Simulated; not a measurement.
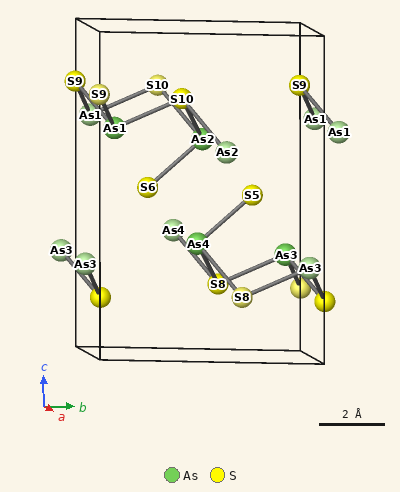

**Figure 1.** The input geometry (ball-and-stick view of the cell of the calculation, seen slightly off an axis; neighbours outside the cell are drawn fainter; atoms are numbered from 1 in the order of the input). An atom can appear more than once, as a periodic image.

# Single-point calculation of As₂S₃

As₂S₃ (P-1, 10 atoms in the cell), computed with DFT, PBE, plane waves, PAW, no spin polarisation.

The structure was made by a generator, so it may or may not be a known phase. Figures and captions count atoms from 1; the log counts them from 0 in places.

The input
```yaml
crystal:
  lattice:
    - [3.5718121537, 0.0041016657, 0.0006258135]
    - [-0.0496717436, 7.1534494685, -0.0603076654]
    - [-0.0404212776, -0.3703911002, 10.2636026985]
  atoms:
    - { symbol: As, position: [0.7475901734, 0.0923412165, 0.6978829] }
    - { symbol: As, position: [0.2507922634, 0.5380200981, 0.6496151954] }
    - { symbol: As, position: [0.2524098266, 0.9076587835, 0.3021171] }
    - { symbol: As, position: [0.7492077366, 0.4619799019, 0.3503848046] }
    - { symbol: S, position: [0.7528279962, 0.7058511697, 0.5011075548] }
    - { symbol: S, position: [0.2471720038, 0.2941488303, 0.4988924452] }
    - { symbol: S, position: [0.7524053033, 0.0288711069, 0.1811209348] }
    - { symbol: S, position: [0.2481325057, 0.6069749101, 0.2084931444] }
    - { symbol: S, position: [0.2475946967, 0.9711288931, 0.8188790652] }
    - { symbol: S, position: [0.7518674943, 0.3930250899, 0.7915068556] }
basis:
  ecutwfc: 420
kpoints:
  mp_grid: { grid: [8, 4, 4] }
hamiltonian:
  xc: pbe
scf:
  occupations: { method: tetrahedron_uncorrected }
output:
  forces: true
  eigenvalues: true
  stress: true
```

Run as:
```bash
dft run input.yaml --threads 1 --pin off --max-ram 3072MiB --backend cpu --events-out ev --progress --plain --runs-dir out
```

Output
```
band count auto-derived: 59 (N_el = 96.0; filled up to band 48; 58 by the electrons, moments and atoms)
Engine: dft, x86_64-unknown-linux-gnu
Pseudopotentials: kind: paw
Pseudopotential: As, paw, valence charge 15, recommended cutoff 420 eV (normal), As.paw
Pseudopotential: S, paw, valence charge 6, recommended cutoff 420 eV (normal), S.paw
Functional definition: PBE
  parameter kappa = 0.804
  parameter beta = 0.06672455060314922
  exchange = pbe_x(kappa = kappa, mu = beta*pi^2/3)
  correlation = pbe_c(beta = beta)
Crystal: 10 atoms, lattice volume = 262.166 Å³
Basis set: ecut = 420 eV, 5097 PW (Γ), exchange–correlation on 48×96×144 points (8 copies of the dense FFT grid, shifted against one another)
Bands: 59, of which v1, the nominal top of the filled ones, is band 48 counted from 1 (47 counted from 0)
Symmetry: 2 space group operations
Space group: P-1 (ITA 2), of the structure as read, at distance tolerance 6.4e-5 Å
k-points: 68 of 128
Non-local potential: As, projectors of the file, l = 0: 2, l = 1: 2, l = 2: 3, l = 3: 1
Non-local potential: S, projectors of the file, l = 0: 2, l = 1: 2, l = 2: 2
PAW form: soft (Blöchl's): semilocal exchange-correlation on the pseudo side does not see the compensation charge
PAW one-centre angular grid: As, 590 points (default); XC on 64 Gauss nodes
PAW one-centre angular grid: S, 110 points (default); XC on 64 Gauss nodes
Initial density: superposition of atomic densities (neutral atoms: chi_scale 0, normalization atom), corrected by the library's trained network
Initial wavefunctions: pseudopotential atomic-orbital guess
Functional: x = pbe(κ = 0.804, μ = 0.2195149727645171), c = pbe(β = 0.06672455060314922)
SCF iter   1: F=—  HF=-24837.874487 eV  |F-HF|=—  |Δ(HF+E_count)|=         —  Δρ=2.37e-3  dr2=4.52e-2  ethr=1.77e-3  ⟨swp⟩=6.2  Hψ=15227  notcnv=0  defer=15
preconditioner: auto → Resta (q_TF=auto, 2.308 Å⁻¹)  ε∞=4.6  [insulator: Δε(μ)=1.128 eV  Ē_g=8.990 eV  n_scr=56 (ndim 8)  ℏωp=17.2 eV  f_vac=0.165  ε∞_Penn≈4.6]
SCF iter   2: F=—  HF=-24837.867297 eV  |F-HF|=—  |Δ(HF+E_count)|=   7.19e-3  Δρ=1.03e-3  dr2=4.33e-3  ethr=4.71e-5  ⟨swp⟩=2.7  Hψ=6557  notcnv=0  defer=216
SCF iter   3: F=—  HF=-24837.867467 eV  |F-HF|=—  |Δ(HF+E_count)|=   1.70e-4  Δρ=5.45e-4  dr2=1.41e-3  ethr=4.51e-6  ⟨swp⟩=2.0  Hψ=5222  notcnv=0  defer=216
SCF iter   4: F=—  HF=-24837.867729 eV  |F-HF|=—  |Δ(HF+E_count)|=   2.62e-4  Δρ=1.65e-4  dr2=2.17e-4  ethr=1.47e-6  ⟨swp⟩=2.2  Hψ=5612  notcnv=0  defer=216
SCF iter   5: F=—  HF=-24837.867743 eV  |F-HF|=—  |Δ(HF+E_count)|=   1.43e-5  Δρ=6.71e-5  dr2=2.39e-5  ethr=2.26e-7  ⟨swp⟩=2.3  Hψ=5458  notcnv=0  defer=216
SCF iter   6: F=—  HF=-24837.868237 eV  |F-HF|=—  |Δ(HF+E_count)|=   4.93e-4  Δρ=2.22e-5  dr2=2.71e-6  ethr=2.49e-8  ⟨swp⟩=2.9  Hψ=5917  notcnv=0  defer=216
SCF iter   7: F=—  HF=-24837.868239 eV  |F-HF|=—  |Δ(HF+E_count)|=   2.66e-6  Δρ=7.66e-6  dr2=4.06e-7  ethr=2.82e-9  ⟨swp⟩=3.0  Hψ=8123  notcnv=0  defer=216
SCF iter   8: F=-24837.868239 eV  HF=-24837.868239 eV  |F-HF|=4.54e-8  |Δ(HF+E_count)|=   5.36e-8  Δρ=3.44e-6  dr2=5.28e-8  ethr=1.04e-10  ⟨swp⟩=7.0  Hψ=16062  notcnv=0
SCF 1 converged in 8 iterations: F = -24837.868239 eV  dr2 = 5.28e-8
  greatest PAW one-centre occupation: 1.000 electrons in one spin orbital (limit 2), on the As atom at site 3 (counted from 0), in its partial waves of l = 2
SCF converged after 8 iterations
Free energy (F): -24837.868239 eV
Harris-Foulkes:  -24837.868239 eV  (|F-HF|=4.54e-8)
Internal energy: -24837.868239 eV  (E = F + TS)
E sigma→0 (E₀):  -24837.868239 eV
Fermi energy:    4.609053 eV
--- Per-component energies (eV) ---
  E_band       = -1329.331554
  E_kinetic    = 1037.897300
  E_local      = -12812.457174  (includes V_loc(G=0)·N_el)
  E_nonlocal   = -2509.145534
  E_hartree    = 6441.971242
  E_xc         = -894.517551
  E_vxc        = -834.138823  (∫ρ·V_xc dr)
  E_paw        = -10938.332409  (= ΣΔE_a)
  E_vpaw       = 904.573945  (= ΣTr[D̂ρ^β])
  E_aug_tail   = 0.000039  (compensation charges beyond the density's cutoff)
  E_ewald      = -5163.284153
  E_smearing   = -0.000000  (= −TS)
  E_closure    = 0.000000  (closes the sum)
  Σ components = -24837.868239   (vs F -24837.868239, Δ=0.00e0)
--- Forces (eV/Å), atoms counted from 1 ---
  atom   1  As     0.00096284     0.00854030    -0.00837359
  atom   2  As    -0.00058940     0.00677848    -0.00050102
  atom   3  As    -0.00096284    -0.00854030     0.00837359
  atom   4  As     0.00058940    -0.00677848     0.00050102
  atom   5  S     -0.00019816     0.00083270     0.00315949
  atom   6  S      0.00019816    -0.00083270    -0.00315949
  atom   7  S      0.00077063     0.00548866    -0.00451332
  atom   8  S     -0.00003059     0.00513221    -0.00483549
  atom   9  S     -0.00077063    -0.00548866     0.00451332
  atom  10  S      0.00003059    -0.00513221     0.00483549
  max |Σ_I F_I| component: 2.71e-20 eV/Å
--- Stress (GPa, compression-positive) ---
        0.019432       0.004317      -0.001871
        0.004317       0.022837      -0.009800
       -0.001871      -0.009800       0.005209
  P = ⅓ Tr σ = 0.0158 GPa (0.158 kbar)
--- Band table (eV; the first three rows and the last of 68) ---
  k-point 0: bands = ["-31.5329", "-31.5322", "-31.5292", "-31.5277", "-31.5041", "-31.5041", "-31.5011", "-31.5011", "-31.4850", "-31.4832", "-31.4775", "-31.4765", "-31.4723", "-31.4709", "-31.4542", "-31.4542", "-31.4416", "-31.4416", "-31.4268", "-31.4268", "-10.5492", "-9.8979", "-9.2734", "-8.4490", "-7.8389", "-7.6008", "-5.5422", "-4.8365", "-3.7298", "-2.6051", "-0.8291", "0.3467", "0.5806", "1.1624", "1.4824", "1.7797", "1.9340", "2.0200", "2.4842", "2.6480", "2.7798", "3.0420", "3.4132", "3.6829", "3.7128", "3.9200", "4.1512", "4.4218", "5.7482", "6.3097", "6.5333", "6.8812", "6.9660", "7.0199", "7.2479", "8.0192", "8.1708", "8.2216", "8.9760"]
  k-point 1: bands = ["-31.5329", "-31.5322", "-31.5292", "-31.5277", "-31.5041", "-31.5041", "-31.5011", "-31.5011", "-31.4850", "-31.4832", "-31.4775", "-31.4765", "-31.4723", "-31.4709", "-31.4542", "-31.4542", "-31.4416", "-31.4416", "-31.4268", "-31.4268", "-10.5470", "-9.9066", "-9.2615", "-8.4603", "-7.8313", "-7.6015", "-5.5455", "-4.8184", "-3.7751", "-2.5676", "-0.8187", "0.3415", "0.5354", "1.1675", "1.4717", "1.8311", "1.9448", "2.0286", "2.4998", "2.5760", "2.7742", "2.9987", "3.5380", "3.7108", "3.7169", "3.9195", "4.1091", "4.3771", "5.7572", "6.2976", "6.5468", "6.8643", "6.9668", "7.0162", "7.2641", "7.9903", "8.1272", "8.2491", "9.0099"]
  k-point 2: bands = ["-31.5329", "-31.5322", "-31.5292", "-31.5277", "-31.5041", "-31.5041", "-31.5011", "-31.5011", "-31.4850", "-31.4832", "-31.4775", "-31.4765", "-31.4723", "-31.4709", "-31.4542", "-31.4542", "-31.4416", "-31.4416", "-31.4268", "-31.4268", "-10.5447", "-9.9151", "-9.2496", "-8.4715", "-7.8237", "-7.6023", "-5.5488", "-4.7994", "-3.8194", "-2.5322", "-0.8081", "0.3412", "0.4865", "1.1729", "1.4608", "1.8996", "1.9364", "2.0371", "2.5107", "2.5270", "2.7686", "2.9507", "3.6252", "3.7209", "3.8716", "3.9146", "3.9401", "4.3571", "5.7630", "6.2961", "6.5534", "6.8421", "6.9676", "7.0126", "7.2813", "7.9744", "8.0850", "8.2640", "9.0413"]
  k-point 67: bands = ["-31.5306", "-31.5305", "-31.5291", "-31.5291", "-31.5030", "-31.5030", "-31.5001", "-31.5001", "-31.4840", "-31.4839", "-31.4780", "-31.4780", "-31.4700", "-31.4699", "-31.4540", "-31.4540", "-31.4432", "-31.4432", "-31.4251", "-31.4251", "-8.5641", "-8.5421", "-8.3408", "-8.3367", "-7.4675", "-7.4671", "-5.6091", "-5.6023", "-5.0133", "-5.0007", "-1.0961", "-1.0920", "0.3152", "0.3211", "0.4253", "0.4314", "1.0819", "1.0939", "1.3558", "1.3614", "2.4005", "2.4219", "3.0525", "3.0576", "3.1774", "3.1931", "3.5970", "3.6017", "6.5368", "6.5524", "7.3097", "7.3189", "7.3709", "7.3745", "8.1957", "8.2179", "8.7384", "8.7580", "9.6995"]
```

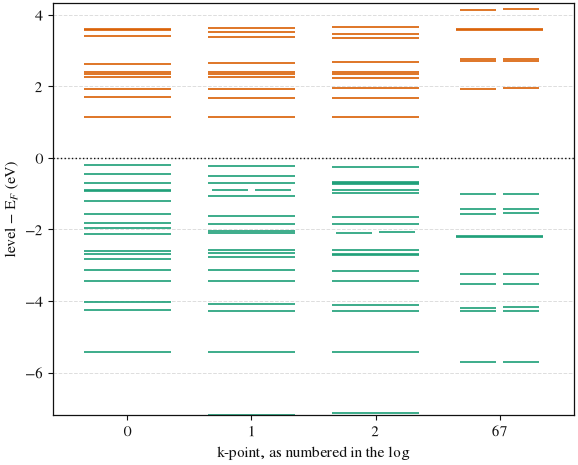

**Figure 2.** Kohn–Sham levels near the Fermi level (dotted) at the few k-points that the log prints; levels within 0.02 eV of each other stand side by side. Among these points the highest filled and lowest empty levels are 1.33 eV apart; the gap on the full mesh, 1.14 eV, has an edge at a point that isn't printed.

Summary

```json
{"quantity": "outcome", "value": "converged"}
{"quantity": "space group (tolerance 0.01 Å)", "value": "P-1 (2)"}
{"quantity": "electrons treated", "value": "96"}
{"quantity": "free energy", "value": "−24837.8682 eV"}
{"quantity": "Fermi energy", "value": "4.609 eV"}
{"quantity": "gap on the k-point mesh", "value": "1.14 eV"}
{"quantity": "pressure", "value": "0.02 GPa"}
{"quantity": "largest force (length of the vector)", "value": "0.012 eV/Å"}
{"quantity": "hardware", "value": "1 thread of Intel Xeon (Granite Rapids), 176 GiB of memory available, shared host"}
{"quantity": "wall time", "value": "33 s"}
{"quantity": "peak memory", "value": "0.98 GiB"}
```

Notes

Settings chosen away from the usual ones: scf.occupations.width removed; scf.occupations.method set to tetrahedron_uncorrected (from gaussian).
